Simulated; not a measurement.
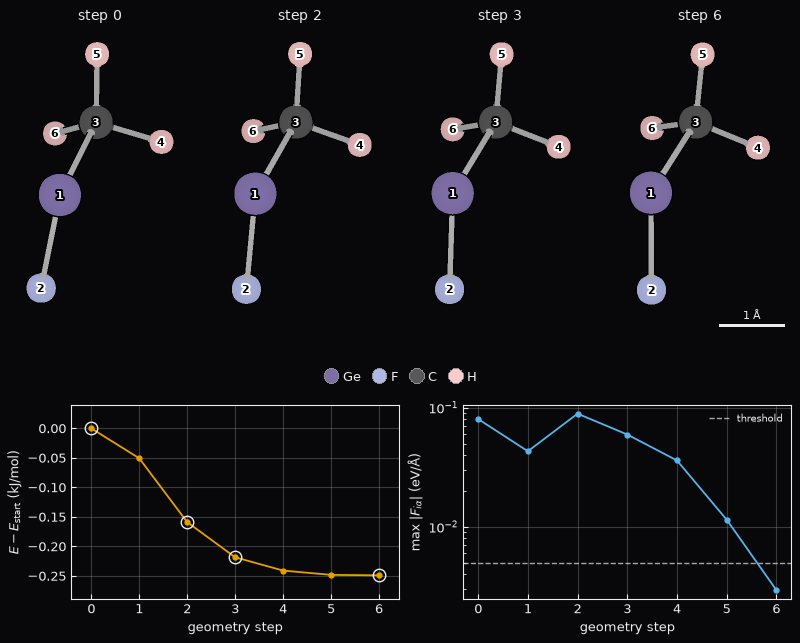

Frames of a relaxation of CH3FGe, marked on the history of the run. Style: ball-and-stick. Shown from a free direction.

Method: RKS PBE0-D4/def2-TZVP.

Input file:
```yaml
crystal:
  periodic: [false, false, false]
  atoms:
    - {symbol: Ge, position_ang: [-0.981321, -0.364010, 1.479175]}
    - {symbol: F, position_ang: [-0.460297, -2.020823, 1.139575]}
    - {symbol: C, position_ang: [0.850370, 0.393571, 1.549661]}
    - {symbol: H, position_ang: [1.295337, 0.089287, 2.505051]}
    - {symbol: H, position_ang: [0.852454, 1.484603, 1.502211]}
    - {symbol: H, position_ang: [1.471080, -0.019421, 0.751415]}
basis:
  gaussian: {orbitals: def2-TZVP}
hamiltonian: {xc: pbe0, dispersion: d4}
relax: {f_tol: 0.005, max_steps: 200}
```

Run as
```bash
dft run in.yaml --threads 8 --pin off --events-out ev --progress --plain --max-ram 19148MiB
```

**What happens along the run?**

F2 moves most after the best rigid fit: 0.17 Å. Largest moves by element: F 0.17 Å, Ge 0.15 Å, H 0.11 Å, C 0.01 Å. The energy falls by 0.25 kJ/mol in 6 geometry steps. The largest force component goes from 0.08 to 0.0029 eV/Å. Cost: 5 s on 8 threads of Arm Neoverse V1, on a shared host. From step 0 to 2: F2 moves most (0.08 Å), energy −0.16 kJ/mol. From step 2 to 3: F2 moves most (0.05 Å), energy −0.06 kJ/mol. From step 3 to 6: F2 moves most (0.03 Å), energy −0.03 kJ/mol.
